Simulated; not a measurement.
For Co²⁺ in [Ar] 3d7, the spin moment of the 3d shell is fixed at a series of values. Theory: scalar-relativistic Kohn-Sham, PBE, spin-polarised, spherical densities, point nucleus (computed with the in-house radial solver). Wanted, and plotted below: the energy and the exchange splitting.

The energy falls with the moment, to −2.26 eV at M = 3 μB, the largest moment run, in line with Hund's first rule (at fractional spins the functional's fractional-spin error adds to the fall). A fit E = −I M²/4 gives an exchange integral I of about 1.0 eV, and the exchange splitting grows nearly in proportion to M, to 3.02 eV (1.0 eV per μB).

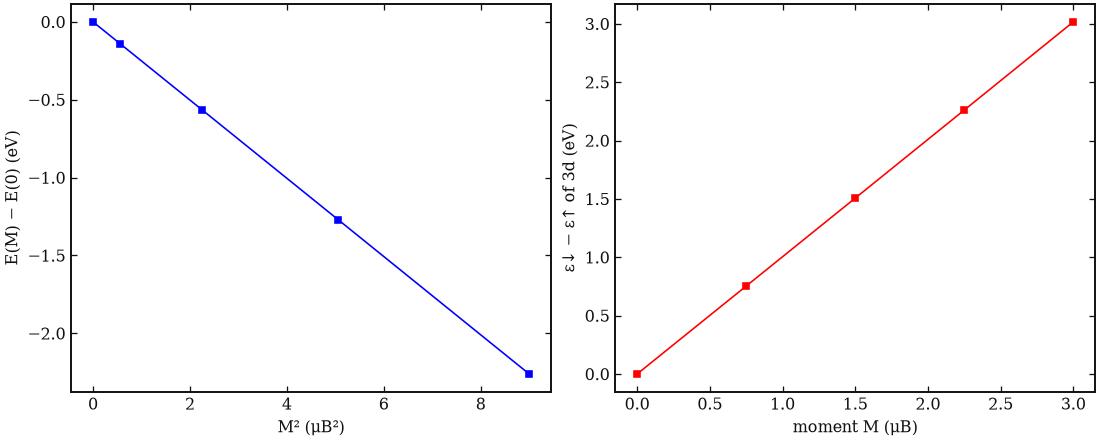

Time and hardware: 5 timed runs behind this took 0.11 to 0.13 s of wall time each (median 0.11 s), on one thread (processor not recorded).
